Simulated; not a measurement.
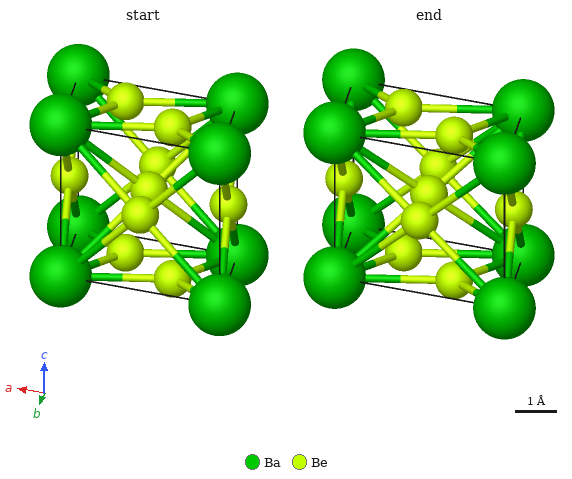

The structure of a crystal of BaBe₅ (a generated structure, set up in P6/mmm) (coarse preliminary run) before (left) and after (right) a relaxation, at one scale.

A ball-and-stick model of the cell of the calculation, seen from a free direction.

Computed with DFT PBE, scalar-relativistic, plane waves, PAW. Settings: plane-wave cutoff 420 eV; k-point mesh 6 × 6 × 4; occupations gaussian; smearing width 0.1 eV; no spin polarisation; cell and atoms relaxed; force threshold 0.04 eV/Å; at most 70 steps.

> Summarise the run.

Over 3 accepted moves (4 points after the start) the energy falls by 54.9 meV per atom. All forces vanish by symmetry, so only the cell relaxes. The pressure goes from 5.66 to −0.12 GPa. At 1 point the geometry stayed and the basis and grid were re-selected for the new cell (energy shift of 0.3 meV per atom at most each time). No atom moves by more than 0.005 Å relative to the cell. The volume changes by +9.2 %, with a = b 4.836 → 5.166 Å (+6.8 %), c 3.893 → 3.726 Å (−4.3 %). Among the contacts that change: Ba–Be 2.792 → 2.983 Å, Ba–Be 3.104 → 3.185 Å. Among the angles between lasting bonds that change: Ba–Be–Ba 102.3° → 108.4°, Ba–Be–Ba 77.7° → 71.6°. The space group stays P6/mmm (No. 191). Cost: 6.2 s on 1 thread of AMD EPYC 9R14 (Zen 4) (shared host), peak memory 0.41 GiB.

Limits of the set-up: the k-point mesh is coarse for a cell with partly filled bands.
